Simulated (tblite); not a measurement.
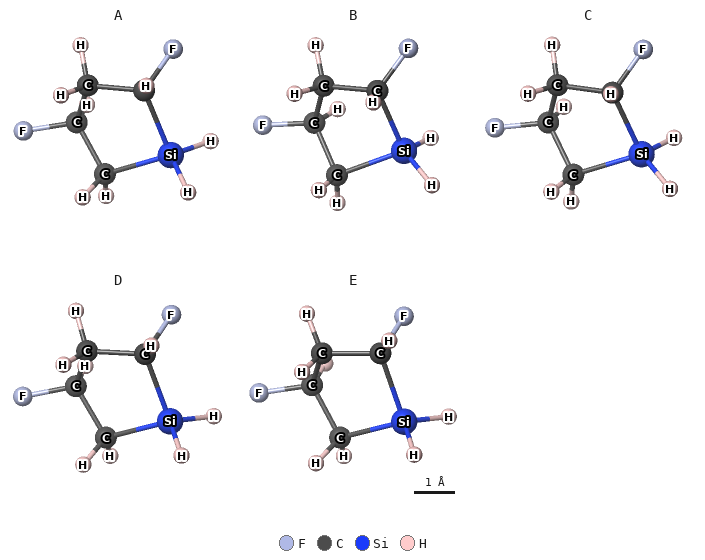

5 geometries from one relaxation of C4H8F2Si, in shuffled order. Style: ball-and-stick. Shown at a tilt.

All numbers below come from GFN2-xTB geometry optimisation, gas phase (tblite 0.8.0). 

### Put them in the order of the run, from the start to the converged end.

B, C, A, D, E. They are steps 0, 20, 35, 44, 72, at +0.546 eV, +0.108 eV, +0.058 eV, +0.031 eV relative to the last. The largest moves after the best rigid fit, 0.81 Å, are those of F and H atoms. By element the largest moves are H 0.81 Å, F 0.81 Å, C 0.25 Å, Si 0.25 Å. Near-neighbour distances that change, for instance: C–Si 1.883 → 1.930 Å, C–C 1.486 → 1.527 Å, C–F 1.354 → 1.394 Å, C–H 1.133 → 1.096 Å. Bond angles that change, for instance: Si–C–H 104.2° → 117.3°, C–C–Si 96.5° → 104.8°, H–C–H 114.3° → 106.9°. Among other motions, torsion angles change about C–Si by about 40°, C–C by about 35°, C–Si by about 25°. After 72 geometry steps the energy has fallen by 0.546 eV. Cost: 0.44 s on 1 thread of Arm Neoverse V1, with other jobs on the host.
